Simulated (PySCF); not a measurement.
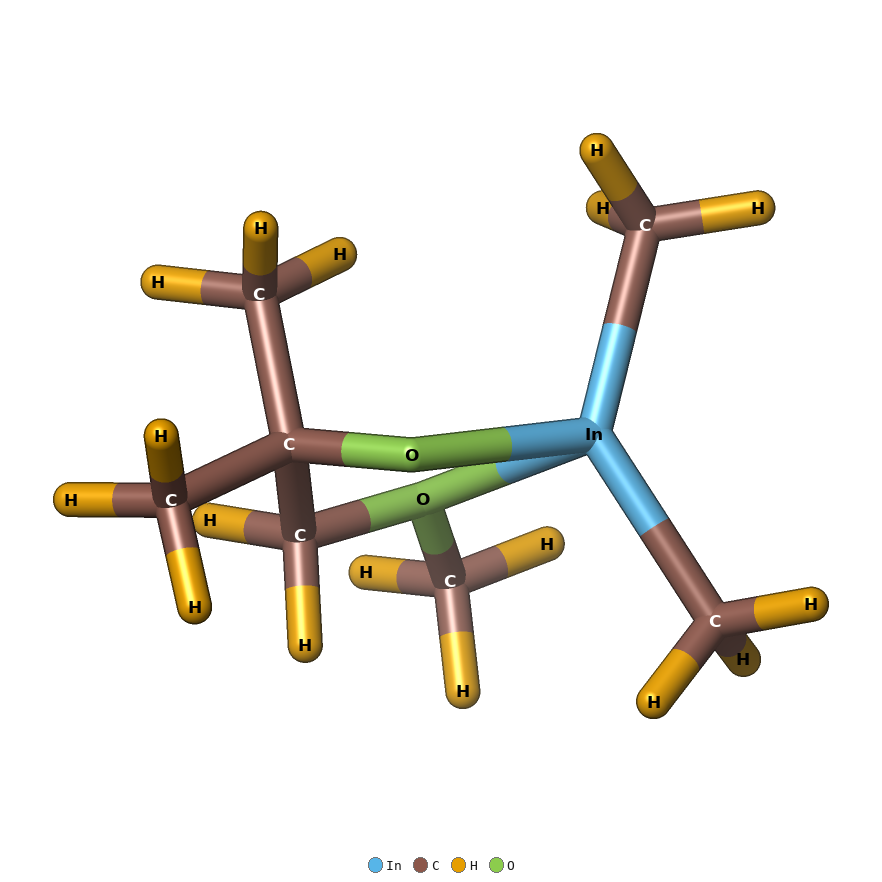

The computed structure is the end point of a PBE0-D3(BJ)/def2-SVP optimisation. No frequency run is at hand to confirm it as a minimum. Method: PBE0/def2-SVPD, gas phase, core potentials on In (PySCF 2.14.0). Excitations: vertical, linear response.

> Give the dipole moment at this level.

3.39 D.

> Give the lowest vertical singlet excitation at this level.

5.27 eV.

> Estimate the mean static polarisability.

130.2 bohr³.

> Give the brightest of the 10 lowest singlets at this level.

6.50 eV.

Run time: the TDDFT PBE0/def2-SVPD run behind this (27 atoms in its input) took 1.9 min of wall time on 2 threads of Intel Xeon Platinum 8488C, with a peak memory of 2.4 GiB. The host was shared with other jobs, which can slow a run.
